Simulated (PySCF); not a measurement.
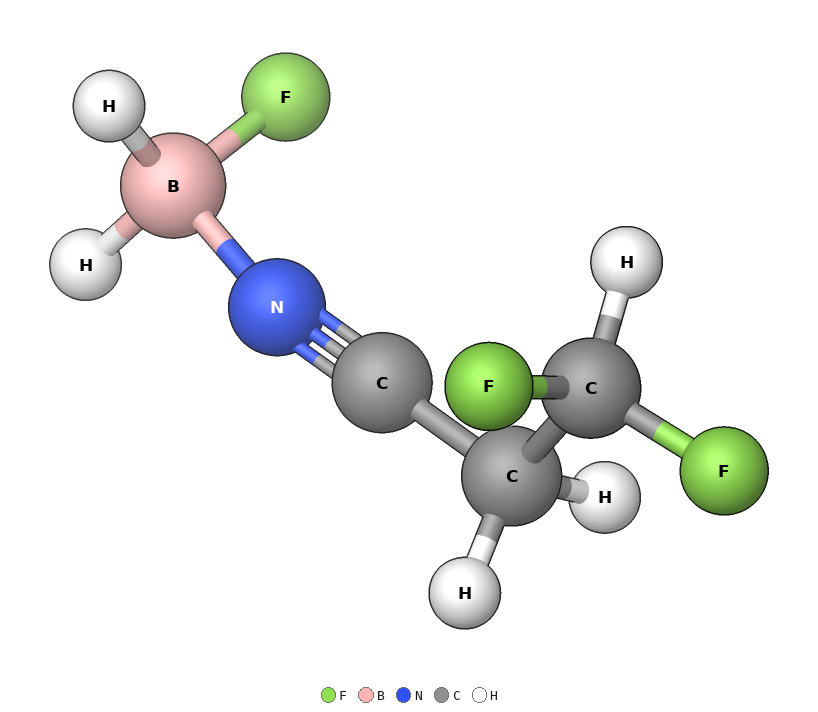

Rendered structure (ball-and-stick style).

Computed geometry: GFN2-xTB optimisation. No frequency run is at hand to confirm it as a minimum.

> Which formula does it have?

C3H5BF3N, 13 atoms: 3 carbon, 5 hydrogen, 1 boron, 3 fluorine and 1 nitrogen.

> Give the symmetry (Schoenflies symbol).

C1.

> Describe its rings.

It has no ring.

> Name some functional groups or characteristic bonds that it holds.

Among them: C–F bond, B–H bond.

> Count the bonded pairs by element.

3 C–H, 2 C–C, 2 C–F, 2 B–H, 1 B–F, 1 B–N, 1 C–N.

The parts below concern this one geometry. Atoms keep their numbers from picture to picture.

Geometry

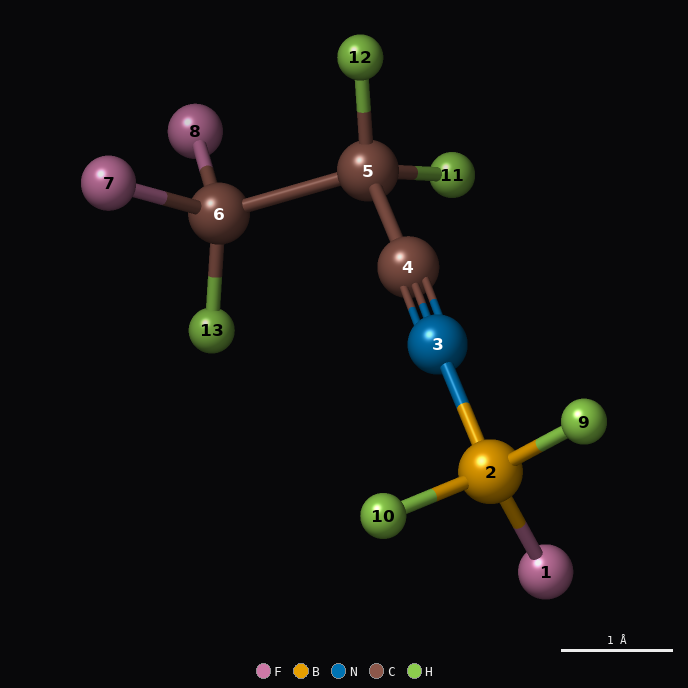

Numbered structure. No frequency run is at hand to confirm it as a minimum.

> What is the geometry at C5?

C5 has 4 neighbours (C4 at 1.43, C6 at 1.54, H11 at 1.09, H12 at 1.10 Å); the arrangement is tetrahedral.

> How are the neighbours of atom 6 arranged?

C6 has 4 neighbours (C5 at 1.54, F7 at 1.35, F8 at 1.35, H13 at 1.10 Å); the arrangement is tetrahedral.

> Describe the coordination of atom 2.

B2 has 4 neighbours (F1 at 1.39, N3 at 1.52, H9 at 1.19, H10 at 1.19 Å); the arrangement is tetrahedral.

> How are the neighbours of atom 4 arranged?

C4 has 2 neighbours (N3 at 1.15, C5 at 1.43 Å); the arrangement is linear.

> What is the dihedral angle C4–C5–C6–F7?

71° in size, that is gauche.

Quadrupole coupling

No frequency run is at hand to confirm it as a minimum. Electric field gradients from the ground-state density, B3LYP/pcJ-1 (PySCF 2.14.0), non-relativistic apart from any core potentials.

Give the largest field-gradient component, the quadrupole coupling constant and the asymmetry for 11B at B2 (Q = 40.59 mb), 14N at N3 (Q = 20.44 mb), 2H at H9 (Q = 2.86 mb), 2H at H10 (Q = 2.86 mb).

```json
{"atom": "B2", "V_zz (a.u.)": "0.237", "e²qQ/h (MHz)": "2.26", "η": "0.95"}
{"atom": "N3", "V_zz (a.u.)": "−0.510", "e²qQ/h (MHz)": "−2.45", "η": "0.29"}
{"atom": "H9", "V_zz (a.u.)": "0.217", "e²qQ/h (MHz)": "0.146", "η": "0.06"}
{"atom": "H10", "V_zz (a.u.)": "0.216", "e²qQ/h (MHz)": "0.145", "η": "0.06"}
```

Electronic properties

No frequency run is at hand to confirm it as a minimum. Method: B3LYP/pcJ-1, gas phase (PySCF 2.14.0).

Computed properties:

- dipole moment: 6.28 D
- HOMO energy (Kohn–Sham orbital): −7.30 eV
- LUMO energy (Kohn–Sham orbital): −1.60 eV
- HOMO–LUMO gap: 5.70 eV

Spin–spin coupling

No frequency run is at hand to confirm it as a minimum. Properties computed with B3LYP/pcJ-1 indirect spin-spin coupling, non-relativistic, gas phase (PySCF 2.14.0). Isotopes: 11B, 13C, 19F, 1H, 15N.

Give the spin–spin coupling constants of these pairs, with the number of bonds between them: F1/B2, B2/N3, B2/H9, N3/C5, C5/F7, F8/H13, N3/C6, C4/F7.

```
   pair  bonds apart  J (Hz)
 F1, B2            1  −114.5
 B2, N3            1    −8.6
 B2, H9            1   120.1
 N3, C5            2     0.8
 C5, F7            2    23.1
F8, H13            2    59.1
 N3, C6            3    −1.5
 C4, F7            3    −0.9
```

Density functionals are unreliable for couplings to fluorine, so those rows may be far off.

The geometry is semi-empirical. Around B such bond lengths and angles can be off by a tenth of an ångström or more and by several degrees, and values that hang on the shape move with them.

Run time: the B3LYP/pcJ-1 indirect spin-spin coupling run behind this (13 atoms in its input) took 2.3 min of wall time on one thread of Arm Neoverse N1, with a peak memory of 1 GiB. The host was shared with other jobs, which can slow a run.
